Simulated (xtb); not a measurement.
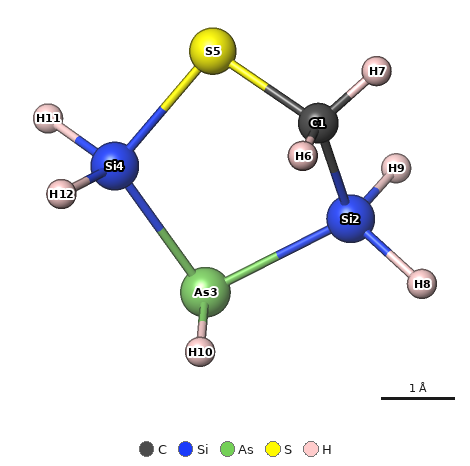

*The structure (ball-and-stick view, seen at a tilt; atoms are numbered from 1 in the order of the input).*

Bond lengths as drawn: As–H 1.51 Å, As–Si 2.34 Å, C–H 1.09 Å, C–S 1.83 Å, C–Si 1.92 Å, H–Si 1.46 to 1.47 Å and S–Si 2.16 Å.

# Frequency calculation, with input and output: CH₇AsSSi₂ (part 1 of 2)

The run: frequency calculation of CH₇AsSSi₂. Method and program: GFN2-xTB (xtb 6.7.1).

The geometry was optimised with GFN2-xTB.

**Input (mol.xyz)**
```
12

C     -0.28641300     0.58215000     1.31514500
Si    -0.69333200     1.34339600    -0.39895900
As     0.23387500    -0.07775800    -2.00856600
Si     0.47331800    -1.79619600    -0.43409800
S     -0.57016300    -1.22031300     1.36314800
H      0.75198200     0.75718100     1.59931200
H     -0.91814900     0.99304000     2.09843400
H     -0.15819700     2.71172200    -0.38901900
H     -2.15628100     1.39609100    -0.52486300
H      1.62983500     0.43450600    -1.75615400
H     -0.17318100    -3.05288700    -0.80369400
H      1.86670800    -2.07095200    -0.06066700
```

**File xtb.inp**
```
$symmetry
   desy=0.001
$end
```

Run on 1 thread of Intel Xeon @ 2.70GHz, 189 GiB of memory available, shared host.

Launched with:
```bash
xtb mol.xyz --hess --input xtb.inp | tee out.txt
```

**The program's output**
```
* xtb version 6.7.1
   ID    Z sym.   atoms
    1    6 C      1
    2   14 Si     2, 4
    3   33 As     3
    4   16 S      5
    5    1 H      6-12

           -------------------------------------------------
          |                Calculation Setup                |
           -------------------------------------------------

          program call               : xtb mol.xyz --hess --input xtb.inp
          coordinate file            : mol.xyz
          omp threads                :                     1

           -------------------------------------------------
          |                 G F N 2 - x T B                 |
           -------------------------------------------------

      * Hamiltonian:
        H0-scaling (s, p, d)           1.850000    2.230000    2.230000
        zeta-weighting                 0.500000
      * Dispersion:
        s8                             2.700000
        a1                             0.520000
        a2                             5.000000
        s9                             5.000000
      * Repulsion:
        kExp                           1.500000    1.000000
        rExp                           1.000000
      * Coulomb:
        alpha                          2.000000
        third order                    shell-resolved
        anisotropic                    true
        a3                             3.000000
        a5                             4.000000
        cn-shift                       1.200000
        cn-exp                         4.000000
        max-rad                        5.000000

          ...................................................
          :                      SETUP                      :
          :.................................................:
          :  # basis functions                  51          :
          :  # atomic orbitals                  47          :
          :  # shells                           21          :
          :  # electrons                        30          :
          :  max. iterations                   250          :
          :  Hamiltonian                  GFN2-xTB          :
          :  restarted?                      false          :
          :  GBSA solvation                  false          :
          :  PC potential                    false          :
          :  electronic temp.          300.0000000     K    :
          :  accuracy                    1.0000000          :
          :  -> integral cutoff          0.2500000E+02      :
          :  -> integral neglect         0.1000000E-07      :
          :  -> SCF convergence          0.1000000E-05 Eh   :
          :  -> wf. convergence          0.1000000E-03 e    :
          :  Broyden damping             0.4000000          :
          :  net charge                          0          :
          :  unpaired electrons                  0          :
          ...................................................

 iter      E             dE          RMSdq      gap      omega  full diag
   1    -14.6292014 -0.146292E+02  0.101E+01    4.47       0.0  T
   2    -14.8214573 -0.192256E+00  0.626E+00    3.38       1.0  T
   3    -14.9122691 -0.908118E-01  0.301E+00    3.90       1.0  T
   4    -14.9143411 -0.207197E-02  0.117E+00    3.65       1.0  T
   5    -14.9163440 -0.200293E-02  0.852E-01    3.76       1.0  T
   6    -14.9165963 -0.252300E-03  0.357E-01    3.78       1.0  T
   7    -14.9165997 -0.338788E-05  0.186E-01    3.72       1.0  T
   8    -14.9167033 -0.103621E-03  0.102E-01    3.74       1.0  T
   9    -14.9167015  0.176862E-05  0.639E-02    3.75       1.0  T
  10    -14.9167102 -0.862883E-05  0.245E-02    3.74       1.2  T
  11    -14.9167104 -0.282755E-06  0.510E-03    3.74       5.7  T
  12    -14.9167105 -0.144516E-07  0.247E-03    3.74      11.7  T
  13    -14.9167105 -0.287755E-08  0.120E-03    3.74      24.0  T
  14    -14.9167105 -0.754660E-09  0.383E-04    3.74      75.4  T
  15    -14.9167105  0.291731E-10  0.245E-04    3.74     117.8  T

   *** convergence criteria satisfied after 15 iterations ***

         #    Occupation            Energy/Eh            Energy/eV
      -------------------------------------------------------------
         1        2.0000           -0.7538431             -20.5131
       ...           ...                  ...                  ...
         9        2.0000           -0.4444733             -12.0947
        10        2.0000           -0.4369728             -11.8906
        11        2.0000           -0.4338696             -11.8062
        12        2.0000           -0.4022817             -10.9466
        13        2.0000           -0.3920180             -10.6674
        14        2.0000           -0.3797436             -10.3333
        15        2.0000           -0.3575467              -9.7293 (HOMO)
        16                         -0.2201538              -5.9907 (LUMO)
        17                         -0.2172464              -5.9116
        18                         -0.1984455              -5.4000
        19                         -0.1887433              -5.1360
        20                         -0.1851767              -5.0389
       ...                                ...                  ...
        47                          1.4163667              38.5413
      -------------------------------------------------------------
                  HL-Gap            0.1373929 Eh            3.7387 eV
             Fermi-level           -0.2888503 Eh           -7.8600 eV

 SCC (total)                   0 d,  0 h,  0 min,  0.065 sec
 SCC setup                      ...        0 min,  0.000 sec (  0.277%)
 Dispersion                     ...        0 min,  0.000 sec (  0.153%)
 classical contributions        ...        0 min,  0.000 sec (  0.045%)
 integral evaluation            ...        0 min,  0.007 sec ( 11.406%)
 iterations                     ...        0 min,  0.028 sec ( 43.756%)
 molecular gradient             ...        0 min,  0.029 sec ( 43.903%)
 printout                       ...        0 min,  0.000 sec (  0.425%)

         :::::::::::::::::::::::::::::::::::::::::::::::::::::
         ::                     SUMMARY                     ::
         :::::::::::::::::::::::::::::::::::::::::::::::::::::
         :: total energy             -14.808369494619 Eh    ::
         :: gradient norm              0.000119786376 Eh/a0 ::
         :: HOMO-LUMO gap              3.738651476425 eV    ::
         ::.................................................::
         :: SCC energy               -14.916688621500 Eh    ::
         :: -> isotropic ES            0.032230755160 Eh    ::
         :: -> anisotropic ES         -0.000962923578 Eh    ::
         :: -> anisotropic XC          0.004573007612 Eh    ::
         :: -> dispersion             -0.012112883769 Eh    ::
         :: repulsion energy           0.108319126881 Eh    ::
         :: add. restraining           0.000000000000 Eh    ::
         :: total charge              -0.000000000000 e     ::
         :::::::::::::::::::::::::::::::::::::::::::::::::::::

           -------------------------------------------------
          |                Numerical Hessian                |
           -------------------------------------------------
step length          :   0.00500
SCC accuracy         :   0.30000
Hessian scale factor :   1.00000
frozen atoms in %    :   0.00000    0
RMS gradient         :   0.00012
estimated CPU  time      0.02 min

writing file <hessian>.

 projected vibrational frequencies (cm⁻¹)
eigval :       -0.00    -0.00    -0.00     0.00     0.00     0.00
eigval :       32.33   112.72   178.21   255.64   340.31   347.75
eigval :      389.64   394.13   486.23   531.29   560.21   588.14
eigval :      624.10   642.20   664.41   696.62   733.03   763.93
eigval :      771.45   784.58  1060.13  1158.60  1442.74  1852.66
eigval :     2193.34  2197.29  2204.93  2269.56  2950.16  3010.81
           -------------------------------------------------
          |                Property Printout                |
           -------------------------------------------------

    * Orbital Energies and Occupations

         #    Occupation            Energy/Eh            Energy/eV
      -------------------------------------------------------------
         1        2.0000           -0.7538436             -20.5131
       ...           ...                  ...                  ...
         3        2.0000           -0.6750463             -18.3689
         4        2.0000           -0.5862940             -15.9539
         5        2.0000           -0.5708839             -15.5345
         6        2.0000           -0.4928270             -13.4105
         7        2.0000           -0.4675116             -12.7216
         8        2.0000           -0.4544719             -12.3668
         9        2.0000           -0.4444735             -12.0947
        10        2.0000           -0.4369729             -11.8906
        11        2.0000           -0.4338695             -11.8062
        12        2.0000           -0.4022818             -10.9466
        13        2.0000           -0.3920175             -10.6673
        14        2.0000           -0.3797427             -10.3333
        15        2.0000           -0.3575467              -9.7293 (HOMO)
        16                         -0.2201540              -5.9907 (LUMO)
        17                         -0.2172465              -5.9116
        18                         -0.1984459              -5.4000
        19                         -0.1887440              -5.1360
        20                         -0.1851771              -5.0389
        21                         -0.1662324              -4.5234
        22                         -0.1565412              -4.2597
        23                         -0.1324807              -3.6050
        24                         -0.1185242              -3.2252
        25                         -0.0949183              -2.5829
        26                         -0.0656730              -1.7871
       ...                                ...                  ...
        47                          1.4163674              38.5413
      -------------------------------------------------------------
                  HL-Gap            0.1373928 Eh            3.7386 eV
             Fermi-level           -0.2888503 Eh           -7.8600 eV

     #   Z          covCN         q      C6AA      α(0)
     1   6 C        3.691    -0.103    22.672     6.814
     2  14 Si       3.712     0.440    98.593    19.013
     3  33 As       2.821    -0.062   216.148    26.947
     4  14 Si       3.648     0.465    98.392    19.019
     5  16 S        1.915    -0.395   158.502    21.190
     6   1 H        0.925     0.018     2.769     2.602
     7   1 H        0.925     0.033     2.542     2.493
     8   1 H        0.917    -0.094     5.370     3.624
     9   1 H        0.917    -0.086     5.112     3.536
    10   1 H        0.971    -0.041     3.878     3.078
    11   1 H        0.919    -0.094     5.350     3.617
    12   1 H        0.917    -0.080     4.918     3.468

 Mol. C6AA /au·bohr⁶  :       4348.483616
 Mol. C8AA /au·bohr⁸  :     210415.607449
 Mol. α(0) /au        :        115.402463

Wiberg/Mayer (AO) data.
largest (>0.10) Wiberg bond orders for each atom
```

Timing: the xtb run behind this (12 atoms in its input) needed 1.8 s of wall time on one thread of Intel Xeon at 2.7 GHz. The machine was shared with other jobs, which can slow a run.
